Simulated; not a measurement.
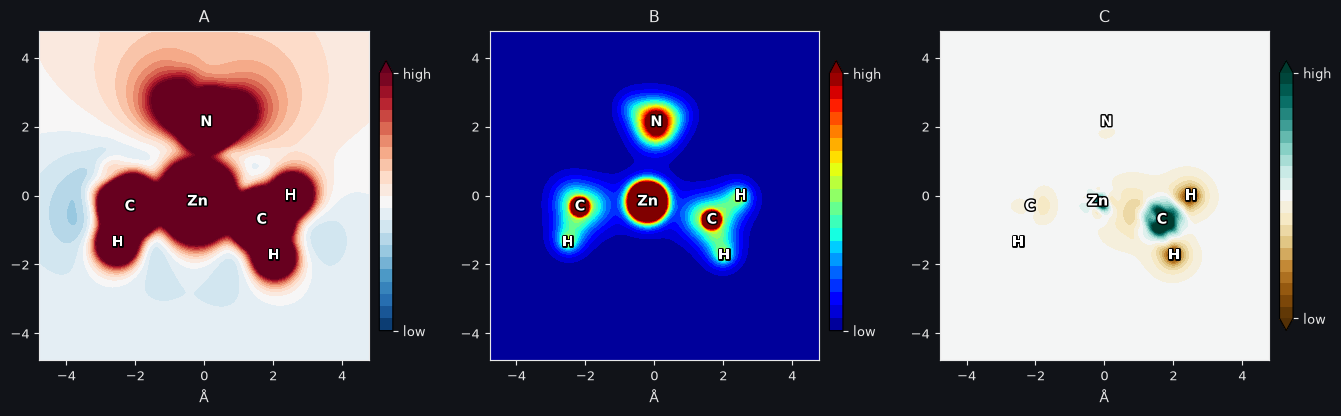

C₂H₈NZn (doublet): 3 fields on the plane of atoms C2, Zn3 and N5, with unlabelled colour scales.

The product side of a reaction path; geometry: PBE0-D4/def2-TZVP.

All numbers below come from UKS PBE0-D4/def2-TZVPP.

### Which field does each panel show? The fields are: electron density, electrostatic potential and spin density.

Panel A: electrostatic potential (strongly positive close to the atoms, with negative regions outside electron-rich atoms). Panel B: electron density. Panel C: spin density (confined to the atoms that carry the unpaired spin). From the grid: C–Zn (1.94 Å): the density is about 0.77 e/Å³ at the midpoint. Zn–N (2.32 Å): ρ at the midpoint is about 0.3 e/Å³.

Cost: the PBE0-D4/def2-TZVPP run behind this (12 atoms in its input) took 7.5 s (wall time) on 4 threads of AMD EPYC 7R13. The host was shared with other jobs. The program was a development build.
